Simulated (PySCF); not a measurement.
C7H15P

```json
{"atom": "C", "x (Å)": "2.6717", "y (Å)": "0.5682", "z (Å)": "0.4607"}
{"atom": "C", "x (Å)": "1.7626", "y (Å)": "-0.4608", "z (Å)": "-0.1910"}
{"atom": "C", "x (Å)": "0.2924", "y (Å)": "-0.1534", "z (Å)": "0.0031"}
{"atom": "C", "x (Å)": "-0.7538", "y (Å)": "-1.0423", "z (Å)": "-0.7046"}
{"atom": "C", "x (Å)": "-1.1822", "y (Å)": "-2.3098", "z (Å)": "0.0076"}
{"atom": "C", "x (Å)": "-1.8141", "y (Å)": "0.0587", "z (Å)": "-0.9011"}
{"atom": "P", "x (Å)": "-0.4554", "y (Å)": "1.3540", "z (Å)": "-0.8500"}
{"atom": "C", "x (Å)": "-0.9505", "y (Å)": "2.4567", "z (Å)": "0.5484"}
{"atom": "H", "x (Å)": "2.4890", "y (Å)": "0.6344", "z (Å)": "1.5455"}
{"atom": "H", "x (Å)": "2.4974", "y (Å)": "1.5696", "z (Å)": "0.0332"}
{"atom": "H", "x (Å)": "3.7356", "y (Å)": "0.3265", "z (Å)": "0.3149"}
{"atom": "H", "x (Å)": "1.9763", "y (Å)": "-0.5127", "z (Å)": "-1.2730"}
{"atom": "H", "x (Å)": "1.9814", "y (Å)": "-1.4663", "z (Å)": "0.2132"}
{"atom": "H", "x (Å)": "0.0516", "y (Å)": "-0.1024", "z (Å)": "1.0819"}
{"atom": "H", "x (Å)": "-0.3464", "y (Å)": "-1.3081", "z (Å)": "-1.6975"}
{"atom": "H", "x (Å)": "-1.9535", "y (Å)": "-2.8502", "z (Å)": "-0.5644"}
{"atom": "H", "x (Å)": "-1.6006", "y (Å)": "-2.0782", "z (Å)": "1.0006"}
{"atom": "H", "x (Å)": "-0.3317", "y (Å)": "-2.9951", "z (Å)": "0.1522"}
{"atom": "H", "x (Å)": "-2.4335", "y (Å)": "-0.0005", "z (Å)": "-1.8078"}
{"atom": "H", "x (Å)": "-2.4748", "y (Å)": "0.1382", "z (Å)": "-0.0213"}
{"atom": "H", "x (Å)": "-1.3725", "y (Å)": "1.9005", "z (Å)": "1.4006"}
{"atom": "H", "x (Å)": "-0.0698", "y (Å)": "3.0216", "z (Å)": "0.8927"}
{"atom": "H", "x (Å)": "-1.6945", "y (Å)": "3.1871", "z (Å)": "0.1943"}
```

Geometry: PBE0-D3(BJ)/def2-SVP.

Theory: PBE0/pcSseg-1, SCF density, gas phase, non-relativistic in PySCF.

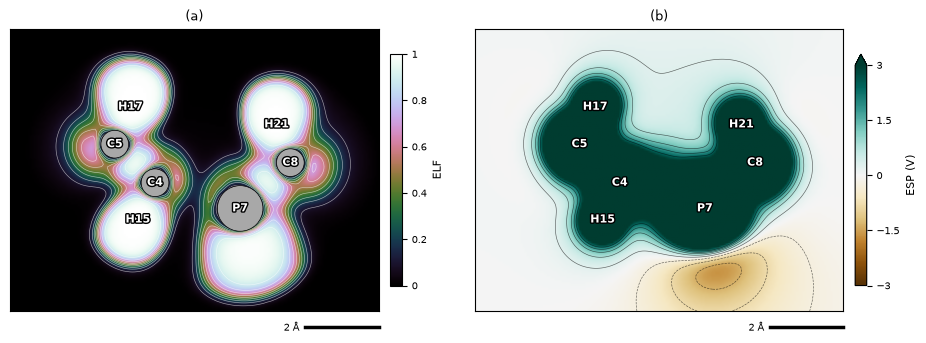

Figure 1. (a) ELF; (b) molecular electrostatic potential on the plane of atoms C4, C5 and H17. Grey discs cover the atomic cores in the ELF map.

### Read the bonding off the picture.

Atoms in the plane: C, P and H. C–C (1.52 Å): the ELF peaks at about 0.95 between the atoms, as expected for localised, covalent bonding. C–P (1.85 Å): the ELF peaks at about 0.95 between the atoms: a shared electron pair. C–H (1.11 Å): the ELF climbs to about 1 towards the hydrogen, as it does in any bond to H (a covalent bond by its length). The ELF also peaks beside P7, away from the bonds: lone-pair regions. In this plane, outside the dense part of the molecule, the potential is most negative (−1.6 V) near P7.

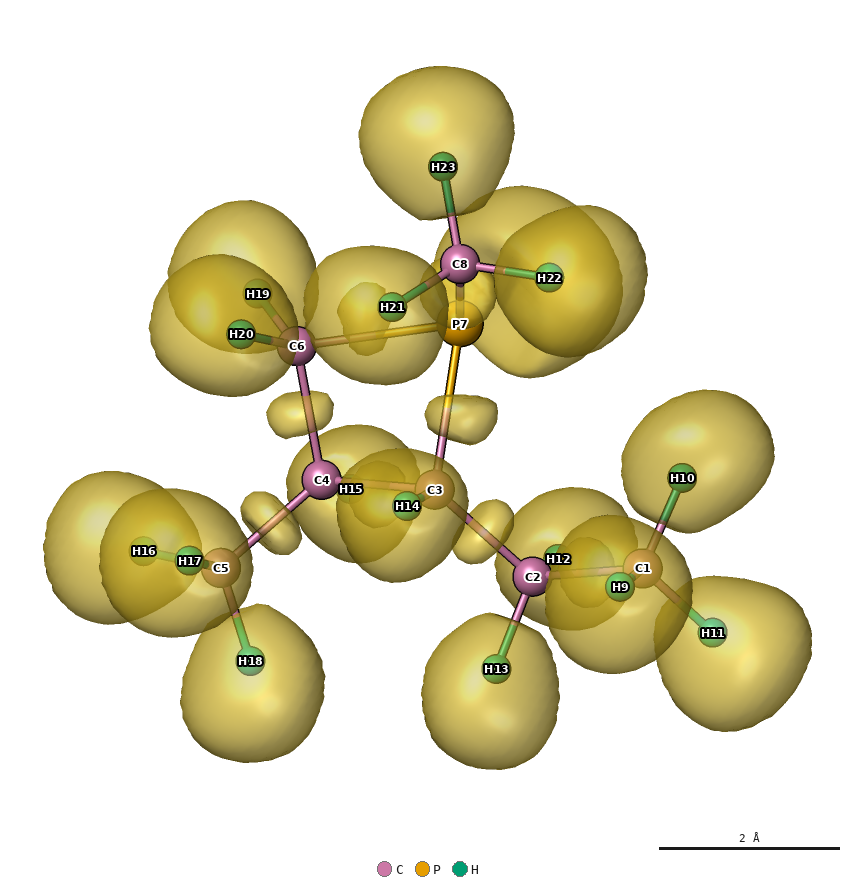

Figure 2. Isosurface of the electron localisation function at 0.85 (yellow), seen at a tilt. Only the valence region is drawn (cores and ρ < 0.01 e/Å³ removed).

### What do the ELF domains correspond to?

At this value the surface marks out five regions between bonded C–C atoms (shared pairs), three regions between bonded C–P atoms (shared pairs), 15 regions around hydrogen nuclei and one lobe on P, pointing away from the bonds (lone pairs). Along the contacts the grid gives the following. C–C (1.51 Å): the ELF peaks at about 0.95 between the atoms; localised, covalent bonding.

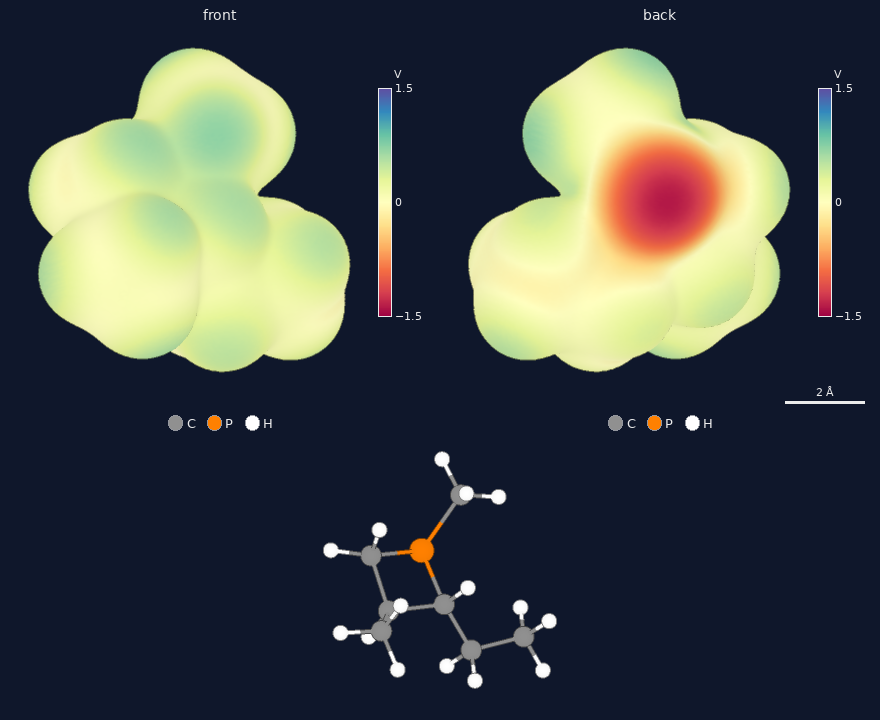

Figure 3. The molecular electrostatic potential painted on the density surface at 0.002 e/bohr³, seen from the front and from behind; red is negative and blue positive. The bare structure is drawn below in the same view.

### Describe the electrostatic potential map.

The most negative region (about −1.3 V) lies over P7, the most positive (about +0.7 V) over H21, H22 and H23.

The PBE0/pcSseg-1 NMR shielding run behind this (23 atoms in its input) needed 80 s of wall time on one thread of Arm Neoverse N1, with a peak memory of 1 GiB. The host was shared, so the time is rough.
